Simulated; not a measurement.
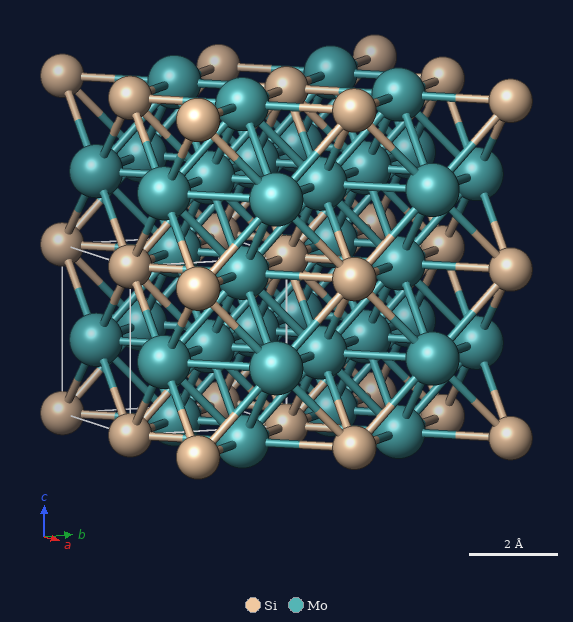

Fig. 1: The structure as given in the input (ball-and-stick view of the cell of the calculation, repeated 2 × 2 × 2, seen slightly off an axis). An atom can appear more than once, as a periodic image. Near neighbours in the periodic cell (some may lie outside the picture): Si has 12 Mo at 2.76 Å; Mo has 8 Mo at 2.76 Å and 4 Si at 2.76 Å.

Run report: Mo$_{3}$Si, single-point calculation

The run: single-point calculation of Mo$_{3}$Si (4 atoms in the cell). Method and program: DFT, PBEsol, plane waves, PAW, no spin polarisation.

The structure was made by swapping elements on the sites of another compound; it need not be a known phase.

### Input
```yaml
crystal:
  lattice:
    - [3.900605025, 0.0, 0.0]
    - [0.0, 3.900605025, 0.0]
    - [0.0, 0.0, 3.900605025]
  atoms:
    - { symbol: Si, position: [0.0, 0.0, 0.0] }
    - { symbol: Mo, position: [0.0, 0.5, 0.5] }
    - { symbol: Mo, position: [0.5, 0.0, 0.5] }
    - { symbol: Mo, position: [0.5, 0.5, 0.0] }
kpoints:
  mp_grid: { grid: [12, 12, 12] }
hamiltonian:
  xc: pbesol
scf:
  occupations: { method: gaussian, width: 0.1 }
output:
  forces: true
  eigenvalues: true
  stress: true
```

Machine: 1 thread of Arm Neoverse V2, 24 GiB of memory available, shared host.

Run as:
```bash
dft run input.yaml --threads 1 --pin off --max-ram 3072MiB --backend cpu --events-out ev --progress --plain --runs-dir out
```

### Log
```
Engine: dft, aarch64-unknown-linux-gnu
Pseudopotentials: kind: paw
Pseudopotential: Si, paw, valence charge 4, recommended cutoff 420 eV (normal), Si.paw
Pseudopotential: Mo, paw, valence charge 14, recommended cutoff 420 eV (normal), Mo.paw
Functional definition: PBEsol
  exchange = pbesol_x
  correlation = pbesol_c
Crystal: 4 atoms, lattice volume = 59.347 Å³
Basis set: ecut = 420 eV, 1189 PW (Γ), exchange–correlation on 54×54×54 points (8 copies of the dense FFT grid, shifted against one another)
Bands: 28, of which v1, the nominal top of the filled ones, is band 23 counted from 1 (22 counted from 0)
Symmetry: 48 space group operations
Space group: Pm-3m (ITA 221), of the structure as read, at distance tolerance 3.9e-5 Å
k-points: 84 of 1728
Non-local potential: Si, projectors of the file, l = 0: 2, l = 1: 2, l = 2: 2
Non-local potential: Mo, projectors of the file, l = 0: 3, l = 1: 2, l = 2: 2, l = 3: 1
PAW form: soft (Blöchl's): semilocal exchange-correlation on the pseudo side does not see the compensation charge
PAW frozen core: Si, regenerated for the run's functional, and the local potential with it (the file was generated under x = pbe(κ = 0.804, μ = 0.2195149727645171), c = pbe(β = 0.06672455060314922))
PAW frozen core: Mo, regenerated for the run's functional, and the local potential with it (the file was generated under x = pbe(κ = 0.804, μ = 0.2195149727645171), c = pbe(β = 0.06672455060314922))
PAW one-centre angular grid: Si, 110 points (default); XC on 64 Gauss nodes
PAW one-centre angular grid: Mo, 590 points (default); XC on 64 Gauss nodes
Initial density: superposition of atomic densities (neutral atoms: chi_scale 0, normalization atom), corrected by the library's trained network
Initial wavefunctions: pseudopotential atomic-orbital guess
Functional: x = pbesol(κ = 0.804, μ = 0.12345679012345678), c = pbesol(β = 0.046)
SCF iter   1: F=—  HF=-15313.905501 eV  |F-HF|=—  |Δ(HF+E_count)|=         —  Δρ=3.48e-3  dr2=3.75e-3  ethr=1.77e-3  ⟨swp⟩=5.0  Hψ=9274  notcnv=0
preconditioner: auto → Kerker (q_TF=auto, 2.615 Å⁻¹)  [metal: Δε(μ)=0.016 eV  Ē_g=4.700 eV  σ=0.100 eV  W_gap=0.09  n_scr=18 (ndim 8)  ℏωp=22.6 eV  f_vac=0.000  D(μ)=3.40/eV (n_scr^D=26)]
SCF iter   2: F=—  HF=-15313.905531 eV  |F-HF|=—  |Δ(HF+E_count)|=   2.98e-5  Δρ=1.94e-3  dr2=1.24e-3  ethr=8.15e-6  ⟨swp⟩=2.3  Hψ=4201  notcnv=0
SCF iter   3: F=—  HF=-15313.905363 eV  |F-HF|=—  |Δ(HF+E_count)|=   1.69e-4  Δρ=2.56e-4  dr2=3.90e-5  ethr=2.70e-6  ⟨swp⟩=2.5  Hψ=3301  notcnv=0
SCF iter   4: F=—  HF=-15313.905339 eV  |F-HF|=—  |Δ(HF+E_count)|=   2.32e-5  Δρ=5.09e-5  dr2=1.65e-6  ethr=8.49e-8  ⟨swp⟩=2.0  Hψ=3111  notcnv=0
iter 5 did not close the SCF: its close was put off for the readings that it lacked (scf_convergence_deferred on its scf_iter line)
SCF iter   5: F=-15313.905339 eV  HF=-15313.905339 eV  |F-HF|=2.85e-8  |Δ(HF+E_count)|=   4.48e-7  Δρ=1.16e-5  dr2=6.72e-8  ethr=3.58e-9  ⟨swp⟩=2.1  Hψ=3148  notcnv=0
SCF iter   6: F=-15313.905339 eV  HF=-15313.905339 eV  |F-HF|=1.88e-9  |Δ(HF+E_count)|=   1.17e-8  Δρ=1.87e-6  dr2=2.69e-9  ethr=1.46e-10  ⟨swp⟩=2.9  Hψ=7712  notcnv=0
SCF 1 converged in 6 iterations: F = -15313.905339 eV  dr2 = 2.69e-9
  greatest PAW one-centre occupation: 0.999 electrons in one spin orbital (limit 2), on the Mo atom at site 3 (counted from 0), in its partial waves of l = 0
```

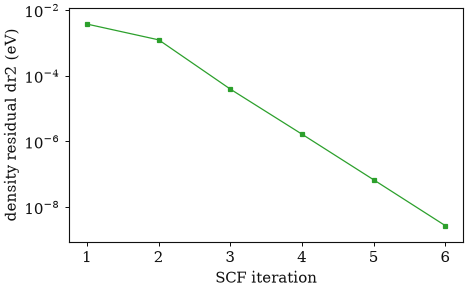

Fig. 2: Convergence of the self-consistent field: density residual dr2 against the SCF iteration. The residual falls at every step.

```
SCF converged after 6 iterations
Free energy (F): -15313.905339 eV
Harris-Foulkes:  -15313.905339 eV  (|F-HF|=1.88e-9)
Internal energy: -15313.888189 eV  (E = F + TS)
E sigma→0 (E₀):  -15313.896764 eV
Entropy (-TS):   -0.017150 eV (-4.288 meV/atom)
Fermi energy:    19.432905 eV
--- Per-component energies (eV) ---
  E_band       = -185.388618
  E_kinetic    = 1370.401185
  E_local      = -2800.362121  (includes V_loc(G=0)·N_el)
  E_nonlocal   = 460.608844
  E_hartree    = 979.087737
  E_xc         = -604.026212
  E_vxc        = -735.149087  (∫ρ·V_xc dr)
  E_paw        = -9931.271486  (= ΣΔE_a)
  E_vpaw       = -439.064144  (= ΣTr[D̂ρ^β])
  E_aug_tail   = 0.000130  (compensation charges beyond the density's cutoff)
  E_ewald      = -4788.985723
  E_core_change = 0.659459  (= ΣΔE_core)
  E_smearing   = -0.017150  (= −TS)
  E_closure    = 0.000000  (closes the sum)
  Σ components = -15313.905339   (vs F -15313.905339, Δ=0.00e0)
--- Forces (eV/Å), atoms counted from 1 ---
  atom   1  Si     0.00000000     0.00000000    -0.00000000
  atom   2  Mo     0.00000000     0.00000000    -0.00000000
  atom   3  Mo    -0.00000000    -0.00000000     0.00000000
  atom   4  Mo    -0.00000000    -0.00000000    -0.00000000
  max |Σ_I F_I| component: 3.41e-29 eV/Å
--- Stress (GPa, compression-positive) ---
       -4.280094      -0.000000      -0.000000
        0.000000      -4.280094       0.000000
        0.000000       0.000000      -4.280094
  P = ⅓ Tr σ = -4.2801 GPa (-42.801 kbar)
--- Band table (eV; the first three rows and the last of 84) ---
  k-point 0: bands = ["-41.7576", "-41.4518", "-41.4518", "-16.3000", "-16.3000", "-16.3000", "-15.6232", "-15.6232", "-15.6232", "-15.1932", "-15.1932", "-15.1932", "8.5908", "13.1337", "14.7863", "14.7863", "15.0211", "15.0211", "15.0211", "18.5341", "18.5341", "18.5341", "19.4685", "19.4685", "19.4685", "21.7801", "21.7801", "23.2159"]
  k-point 1: bands = ["-41.7530", "-41.4565", "-41.4518", "-16.2894", "-16.2894", "-16.2842", "-15.6270", "-15.6270", "-15.6251", "-15.2147", "-15.2013", "-15.2013", "8.6675", "13.2148", "14.7190", "14.8785", "15.0473", "15.0473", "15.0574", "18.2726", "18.2726", "18.4089", "19.3859", "19.8334", "19.8334", "21.6659", "21.7861", "23.0812"]
  k-point 2: bands = ["-41.7397", "-41.4700", "-41.4516", "-16.2589", "-16.2589", "-16.2374", "-15.6390", "-15.6390", "-15.6305", "-15.2769", "-15.2233", "-15.2233", "8.8917", "13.4459", "14.4933", "15.1122", "15.1122", "15.1478", "15.1626", "17.9259", "17.9259", "18.1775", "19.1576", "20.4436", "20.4436", "21.3172", "21.7932", "22.6995"]
  k-point 83: bands = ["-41.5515", "-41.5515", "-41.5515", "-16.6461", "-16.2381", "-16.2381", "-16.2381", "-15.2507", "-15.2507", "-15.2507", "-15.2016", "-15.2016", "9.8674", "14.7728", "14.7728", "14.7728", "16.6025", "16.6025", "16.6025", "17.8044", "17.8044", "17.8044", "19.2948", "19.2948", "19.2948", "20.3472", "20.3472", "20.8274"]
```

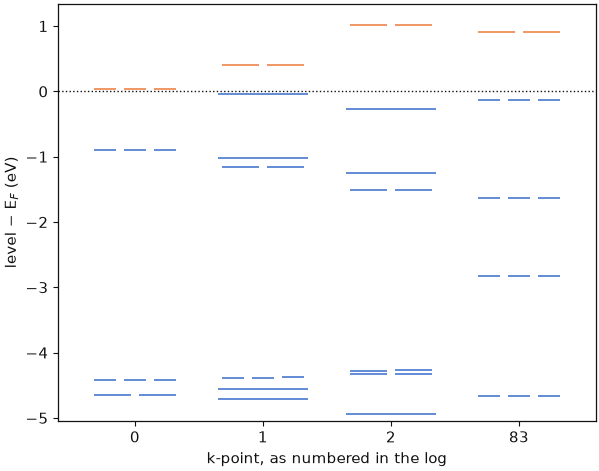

Fig. 3: Kohn–Sham levels near the Fermi level (dotted) at the few k-points that the log prints; levels within 0.02 eV of each other stand side by side. The system is metallic on the full mesh.

### Key numbers

- outcome: converged
- space group (tolerance 0.01 Å): Pm-3m (221)
- electrons treated: 46
- free energy: −15313.9053 eV
- Fermi energy: 19.433 eV
- gap on the k-point mesh: none (metallic)
- pressure: −4.28 GPa
- largest force (length of the vector): under 0.001 eV/Å
- wall time: 5.9 s
- peak memory: 0.37 GiB

Settings chosen away from the usual ones: hamiltonian.xc set to pbesol (from r2scan); basis.ecutwfc removed.
